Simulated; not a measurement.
Single-point calculation, with input and output: SnO

- system: SnO (slab, 4 atoms in the cell)
- method: DFT PBE+D3(BJ), scalar-relativistic, plane waves, PAW, PAW set soft_1, no spin polarisation

Figures and captions count atoms from 1; the log counts them from 0 in places.

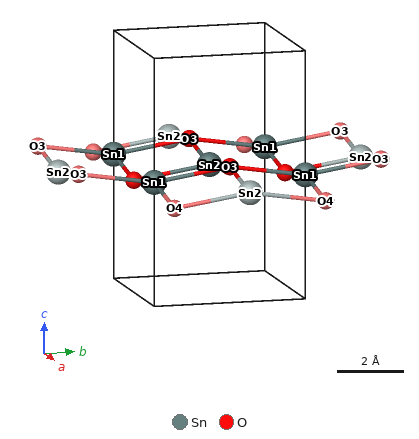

The input geometry (ball-and-stick view of the cell of the calculation, with the vacuum cut short, seen slightly off an axis; neighbours outside the cell are drawn fainter; atoms are numbered from 1 in the order of the input). An atom can appear more than once, as a periodic image. Near neighbours in the periodic cell (some may lie outside the picture): Sn has 4 O at 2.43 Å; O has 4 Sn at 2.43 Å.

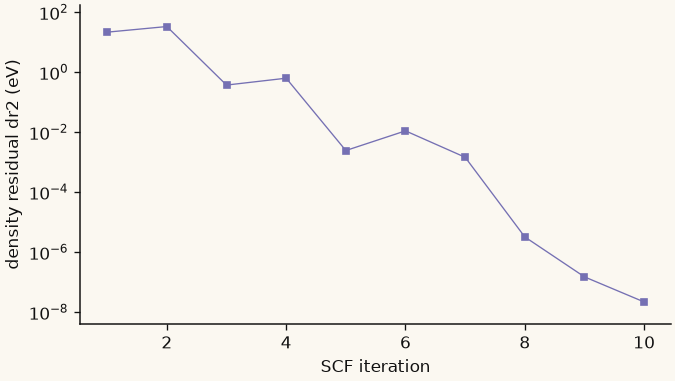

Convergence of the self-consistent field: density residual dr2 against the SCF iteration. The residual comes down, with one marked jump up, by a factor of about 5, at step 6.

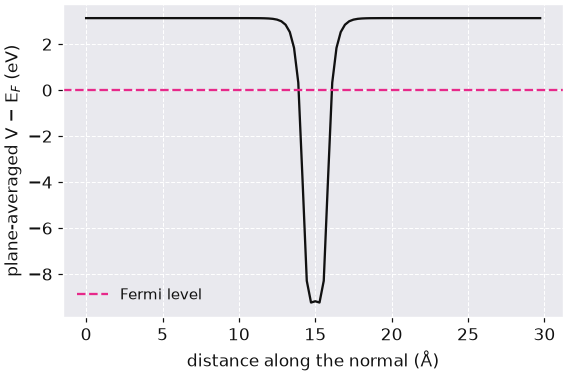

Plane average of the electrostatic potential energy of an electron across the cell, from the Fermi level. The vacuum level lies 3.13 eV above the Fermi level.

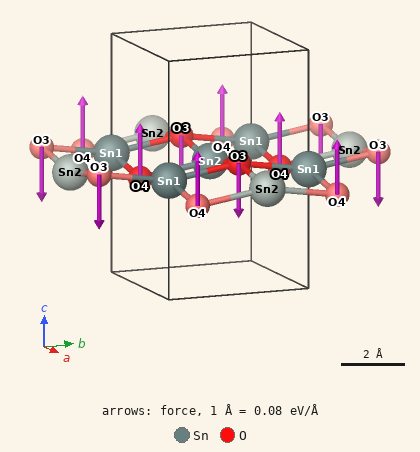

Forces on the atoms as pink arrows (ball-and-stick view of the cell of the calculation, with the vacuum cut short, seen slightly off an axis; neighbours outside the cell are drawn fainter; atoms are numbered from 1 in the order of the input). The largest act on O3, O4 (0.14 eV/Å). The geometry is not a stationary point of this energy.

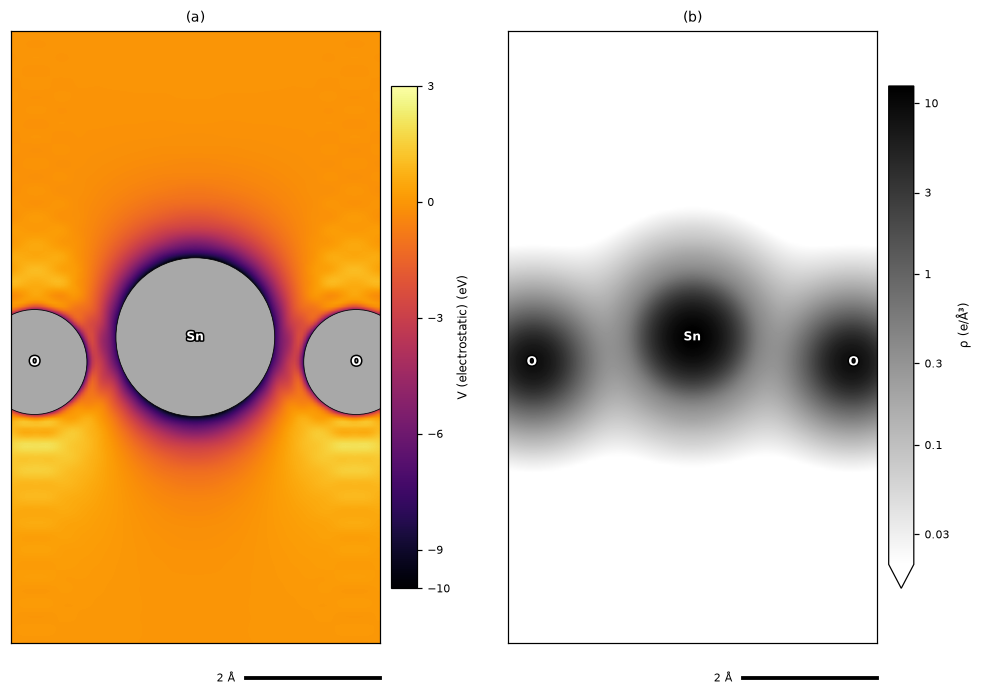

(a) electrostatic potential (local pseudopotential plus Hartree) felt by an electron; (b) valence pseudo-density on the (100) plane of the calculation cell, a cut from vacuum to vacuum. Grey discs, where drawn, cover atomic cores. Atoms in the plane: Sn and O. Sn–O (2.43 Å): ρ is about 0.33 e/Å³ halfway. The density dies away to nearly zero in the vacuum. The fields are those of the smooth PAW valence density.

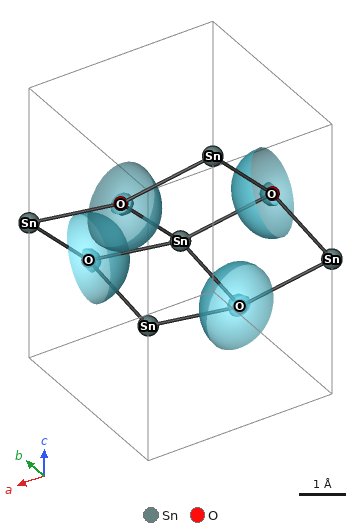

Isosurface of the ELF at 0.6 (cyan), seen at an oblique angle. Core shells and regions of very low density are left out. Sticks mark near contacts. Values along the shortest contacts: Sn–O (2.43 Å): the ELF is about 0.20 at the midpoint.

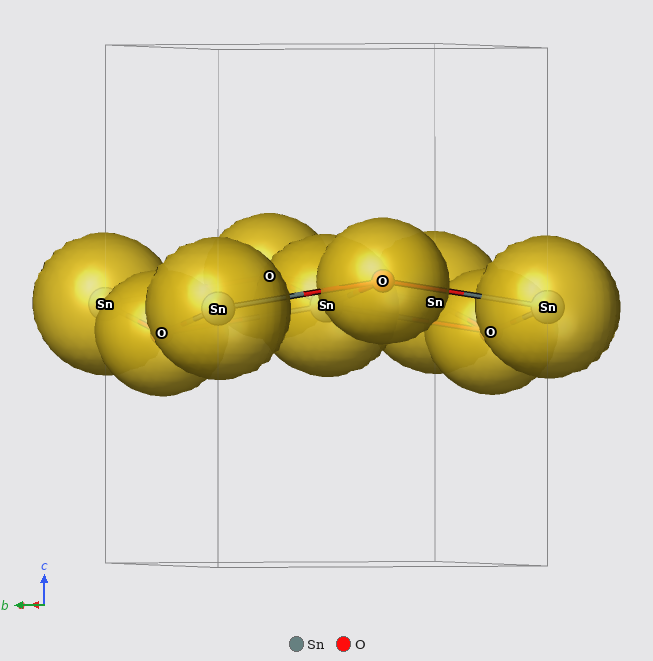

Isosurface of the valence pseudo-density at 0.5 e/Å³ (yellow), seen at an oblique angle. Sticks mark near contacts. At this value the density breaks into separate islands; it holds about 75 % of the electrons treated as valence (semicore included). It is pinched off along the Sn–O (2.43 Å) contacts. On the grid the lowest density along these lines, outside the cores, is 0.33 e/Å³ (Sn–O, 2.43 Å).

The input that produced these results follows, with the program's output.

Input:
```yaml
crystal:
  lattice:
    - [4.802, 0.0, 0.0]
    - [0.0, 4.802, 0.0]
    - [0.0, 0.0, 30.0]
  atoms:
    - { symbol: Sn, position: [0.0, 0.0, 0.5] }
    - { symbol: Sn, position: [0.5, 0.5, 0.5] }
    - { symbol: O, position: [0.0, 0.5, 0.5123833333] }
    - { symbol: O, position: [0.5, 0.0, 0.4876166667] }
  periodic: [true, true, false]
basis:
  ecutwfc: 420
kpoints:
  mp_grid: { grid: [8, 8, 1] }
hamiltonian:
  xc: pbe
  pseudopotentials: { kind: paw, paw: { folder: soft_1 } }
  dispersion: d3bj
scf:
  occupations: { method: gaussian, width: 0.01 }
output:
  forces: true
  stress: true
  eigenvalues: true
  write_density: true
  write_potential: true
  elf: true
  volumetric_format: npy
```

Launch command:
```bash
dft run input.yaml --threads 1 --pin off --max-ram 3072MiB --backend cpu --events-out ev --progress --plain --runs-dir out
```

What the program printed:
```
Engine: dft, aarch64-unknown-linux-gnu
Pseudopotentials: kind: paw
Pseudopotential: Sn, paw, valence charge 14, recommended cutoff 420 eV (normal), [file]
Pseudopotential: O, paw, valence charge 6, recommended cutoff 420 eV (normal), [file]
Functional definition: PBE
  parameter kappa = 0.804
  parameter beta = 0.06672455060314922
  exchange = pbe_x(kappa = kappa, mu = beta*pi^2/3)
  correlation = pbe_c(beta = beta)
Crystal: 4 atoms, lattice volume = 691.776 Å³
Basis set: ecut = 420 eV, 13417 PW (Γ), exchange–correlation on 72×72×432 points (8 copies of the dense FFT grid, shifted against one another)
Bands: 24, of which v1, the nominal top of the filled ones, is band 20 counted from 1 (19 counted from 0)
Symmetry: 16 space group operations
Space group: P4/nmm (ITA 129), of the structure as read, at distance tolerance 8.8e-5 Å
k-points: 15 of 64
Non-local potential: Sn, projectors of the file, l = 0: 2, l = 1: 2, l = 2: 2, l = 3: 1
Non-local potential: O, projectors of the file, l = 0: 2, l = 1: 2, l = 2: 1
PAW form: soft (Blöchl's): semilocal exchange-correlation on the pseudo side does not see the compensation charge
PAW one-centre angular grid: Sn, 590 points (default); XC on 64 Gauss nodes
PAW one-centre angular grid: O, 110 points (default); XC on 64 Gauss nodes
Initial density: superposition of atomic densities (neutral atoms: chi_scale 0, normalization atom)
Initial wavefunctions: pseudopotential atomic-orbital guess
Functional: x = pbe(κ = 0.804, μ = 0.2195149727645171), c = pbe(β = 0.06672455060314922)
SCF iter   1: F=—  HF=-13186.464933 eV  |F-HF|=—  |Δ(HF+E_count)|=         —  Δρ=4.86e-2  dr2=2.15e1  ethr=3.10e-3  ⟨swp⟩=10.2  Hψ=2078  notcnv=0
preconditioner: auto → Resta (q_TF=auto, 1.697 Å⁻¹)  ε∞=1.3  [insulator: Δε(μ)=2.043 eV  Ē_g=16.890 eV  σ=0.010 eV  W_gap=1.00  n_scr=60 (ndim 8)  ℏωp=8.9 eV  f_vac=0.820  D(μ)=0.00/eV (n_scr^D=0)  ε∞_Penn≈1.3  vacuum switching on, ρ_ref=2.1e-2 e/Å³]
SCF iter   2: F=—  HF=-13186.221880 eV  |F-HF|=—  |Δ(HF+E_count)|=   2.43e-1  Δρ=7.12e-2  dr2=3.31e1  ethr=3.10e-3  ⟨swp⟩=6.1  Hψ=1355  notcnv=0
preconditioner: auto → LDOS  [insulator: Δε(μ)=0.372 eV  Ē_g=5.248 eV  σ=0.010 eV  W_gap=0.50  n_scr=60 (ndim 8)  ℏωp=5.6 eV  f_vac=0.835  D(μ)=7.05/eV (n_scr^D=24)  ε∞_Penn≈2.2  β→1.0]
SCF iter   3: F=—  HF=-13181.235696 eV  |F-HF|=—  |Δ(HF+E_count)|=    4.99e0  Δρ=9.45e-3  dr2=3.70e-1  ethr=3.10e-3  ⟨swp⟩=4.6  Hψ=870  notcnv=0  defer=2
SCF iter   4: F=—  HF=-13181.236073 eV  |F-HF|=—  |Δ(HF+E_count)|=   3.77e-4  Δρ=7.44e-3  dr2=6.27e-1  ethr=9.25e-4  ⟨swp⟩=3.1  Hψ=825  notcnv=0
SCF iter   5: F=—  HF=-13181.110876 eV  |F-HF|=—  |Δ(HF+E_count)|=   1.25e-1  Δρ=6.71e-4  dr2=2.43e-3  ethr=9.25e-4  ⟨swp⟩=3.5  Hψ=598  notcnv=0
SCF iter   6: F=—  HF=-13181.115122 eV  |F-HF|=—  |Δ(HF+E_count)|=   4.25e-3  Δρ=9.30e-4  dr2=1.10e-2  ethr=6.09e-6  ⟨swp⟩=4.1  Hψ=1106  notcnv=0
SCF iter   7: F=—  HF=-13181.113196 eV  |F-HF|=—  |Δ(HF+E_count)|=   1.93e-3  Δρ=3.21e-4  dr2=1.45e-3  ethr=6.09e-6  ⟨swp⟩=3.3  Hψ=624  notcnv=0
SCF iter   8: F=—  HF=-13181.112889 eV  |F-HF|=—  |Δ(HF+E_count)|=   3.07e-4  Δρ=2.22e-5  dr2=3.20e-6  ethr=3.62e-6  ⟨swp⟩=2.9  Hψ=573  notcnv=0
SCF iter   9: F=—  HF=-13181.112981 eV  |F-HF|=—  |Δ(HF+E_count)|=   9.18e-5  Δρ=5.46e-6  dr2=1.49e-7  ethr=8.01e-9  ⟨swp⟩=4.1  Hψ=884  notcnv=0
SCF iter  10: F=-13181.112981 eV  HF=-13181.112981 eV  |F-HF|=1.67e-8  |Δ(HF+E_count)|=   4.07e-8  Δρ=1.49e-6  dr2=2.17e-8  ethr=2.50e-10  ⟨swp⟩=17.9  Hψ=3914  notcnv=0
SCF 1 converged in 10 iterations: F = -13181.112981 eV  dr2 = 2.17e-8
  greatest PAW one-centre occupation: 0.993 electrons in one spin orbital (limit 2), on the Sn atom at site 1 (counted from 0), in its partial waves of l = 2
SCF converged after 10 iterations
Free energy (F): -13181.112981 eV
Harris-Foulkes:  -13181.112981 eV  (|F-HF|=1.67e-8)
Internal energy: -13181.112981 eV  (E = F + TS)
E sigma→0 (E₀):  -13181.112981 eV
Fermi energy:    -3.129218 eV
--- Per-component energies (eV) ---
  E_band       = -711.016301
  E_kinetic    = 661.350177
  E_local      = -45794.703770  (includes V_loc(G=0)·N_el)
  E_nonlocal   = 394.359498
  E_hartree    = 22545.794783
  E_xc         = -392.491621
  E_vxc        = -339.117109  (∫ρ·V_xc dr)
  E_paw        = -9058.141261  (= ΣΔE_a)
  E_vpaw       = -724.489093  (= ΣTr[D̂ρ^β])
  E_aug_tail   = 0.002022  (compensation charges beyond the density's cutoff)
  E_ewald      = 18463.086521
  E_disp       = -0.369329  (pairwise vdW)
  E_smearing   = -0.000000  (= −TS)
  E_closure    = -0.000000  (closes the sum)
  Σ components = -13181.112981   (vs F -13181.112981, Δ=0.00e0)
--- Forces (eV/Å), atoms counted from 1 ---
  atom   1  Sn     0.00000000     0.00000000     0.00000000
  atom   2  Sn     0.00000000     0.00000000     0.00000000
  atom   3  O      0.00000000     0.00000000    -0.14297695
  atom   4  O      0.00000000     0.00000000     0.14297695
  max |Σ_I F_I| component: 2.78e-17 eV/Å
--- 2D stress c σ (N/m, compression-positive) ---
       -1.655231       0.000000       0.000000
        0.000000      -1.655231       0.000000
        0.000000       0.000000       0.000000
  P = ½ c Tr σ = -1.6552 N/m
--- Band table (eV; the first three rows and the last of 15) ---
  k-point 0: bands = ["-25.4897", "-25.4574", "-25.3600", "-25.3600", "-25.3493", "-25.3418", "-25.3224", "-25.3224", "-25.1666", "-25.1426", "-21.4385", "-20.6043", "-9.7140", "-9.0135", "-9.0135", "-8.1382", "-7.3138", "-7.1071", "-7.1071", "-5.9284", "-2.6563", "-1.3962 (-1.3962°)", "-0.6208", "-0.0224"]
  k-point 1: bands = ["-25.4824", "-25.4426", "-25.3591", "-25.3586", "-25.3523", "-25.3347", "-25.3238", "-25.3237", "-25.1716", "-25.1507", "-21.4194", "-20.6476", "-9.9224", "-9.5970", "-8.9435", "-7.4140", "-7.1797", "-7.1691", "-6.7967", "-5.9104", "-2.6762", "-1.5826 (-1.5826°)", "-0.5239", "0.0702"]
  k-point 2: bands = ["-25.4629", "-25.4056", "-25.3588", "-25.3563", "-25.3545", "-25.3279", "-25.3264", "-25.3143", "-25.1884", "-25.1736", "-21.3592", "-20.7663", "-10.3118", "-10.2283", "-8.7427", "-7.3880", "-7.0966", "-6.3007", "-6.0724", "-5.7102", "-2.7126", "-1.9679", "-0.2264", "0.1549"]
  k-point 14: bands = ["-25.4110", "-25.4110", "-25.3740", "-25.3740", "-25.3178", "-25.3178", "-25.2291", "-25.2291", "-25.2271", "-25.2271", "-21.1701", "-21.1701", "-11.6557", "-11.6557", "-6.5030", "-6.5030", "-6.4518", "-6.4518", "-3.2301", "-3.2301", "-2.7524", "-2.7524", "-2.7164", "-2.7164"]
  ° read free of the cell's end (the report's vacuum.weakly_bound_levels)
```

Results in brief:

| quantity | value |
| --- | --- |
| outcome | converged |
| electrons treated | 40 |
| free energy | −13181.1130 eV |
| work function, top face | 3.13 eV |
| work function, bottom face | 3.13 eV |
| Fermi energy | −3.129 eV |
| gap on the k-point mesh | 0.20 eV |
| work function (upper face) | 3.13 eV |
| largest force (length of the vector) | 0.143 eV/Å |
| hardware | 1 thread of Arm Neoverse V2, 24 GiB of memory available, shared host |
| wall time | 27 s |
| peak memory | 0.73 GiB |
